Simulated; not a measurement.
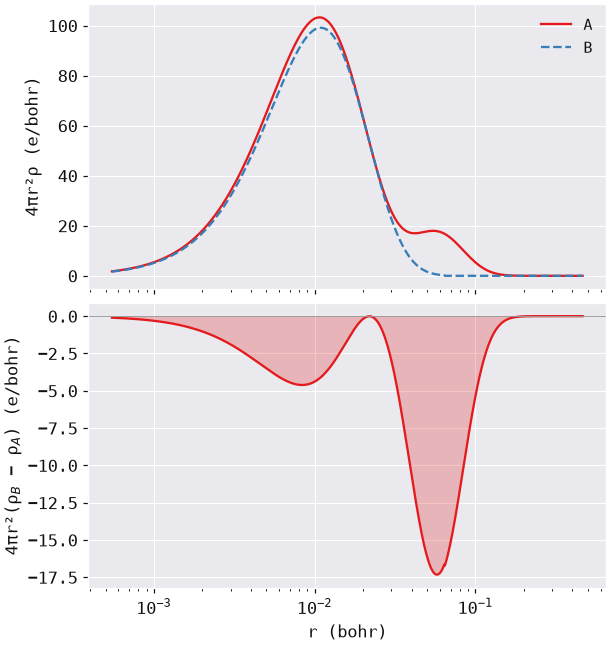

Two charge states of uranium were computed: U⁸⁹⁺ in [He] 2s1 (high spin); U⁹⁰⁺ in 1s2. All numbers are computed, not measured: non-relativistic Kohn-Sham, SCAN, spin-polarised, spherical densities, point nucleus (the in-house radial solver).

The plot shows both radial densities and the radial density of run B less that of run A; on the logarithmic r axis, areas aren't charges.

**Which run is A and which is B? Where does the charge move?**

A is U⁸⁹⁺ in [He] 2s1 (high spin); B is U⁹⁰⁺ in 1s2. B holds hardly more charge than A anywhere and 1.0 electrons fewer where it is negative (most at r = 0.058 bohr), a net change of −1. The energy of B less that of A is 27.80 keV.

Of two timed runs behind this, the shorter took 0.02 s of wall time and the longer 0.08 s, on one thread (processor not recorded).
